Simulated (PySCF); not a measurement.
```xyz
19
charge 0, multiplicity 1
B    -0.8853    1.9307   -0.4505
P    -0.5295    0.3019    0.6262
C    -2.1545   -0.6358    0.6613
C     0.3695   -0.9575   -0.3075
C     1.5043   -0.3135   -1.0994
P     2.9431    0.0210    0.0950
H    -1.4738    2.6564    0.2240
H    -1.5258    1.3212   -1.1430
H     0.1848    2.3879   -0.8667
H    -0.1607    0.0865    2.0875
H    -2.8416   -0.0675    1.2894
H    -1.9714   -1.5836    1.2503
H    -2.4579   -0.7490   -0.3655
H    -0.4133   -1.4533   -0.8785
H     0.7161   -1.6785    0.4973
H     1.8949   -0.9081   -1.9678
H     1.1766    0.6604   -1.4056
H     2.2808    0.3205    1.3315
H     3.1383   -1.2645    0.6156
```

Geometry: a frame of a GFN2-xTB molecular-dynamics simulation, not a minimum.

Work out the structure from the coordinates.

Formula C3H13BP2. SMILES: `[BH3-][P@@H+](C)CCP`. It has no ring. Among its groups: B–H bond. Coordination, clear cases only: 3 C tetrahedral; 1 P trigonal pyramidal.

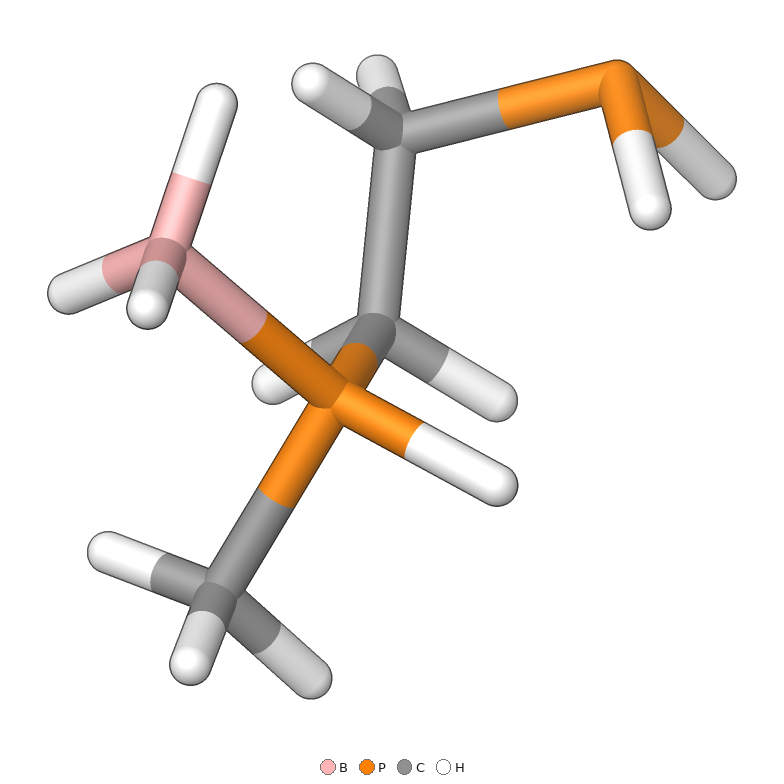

Time and hardware: the PBE0/pcSseg-1 NMR shielding run behind this (19 atoms in its input) took 77 s on one thread (processor not recorded).
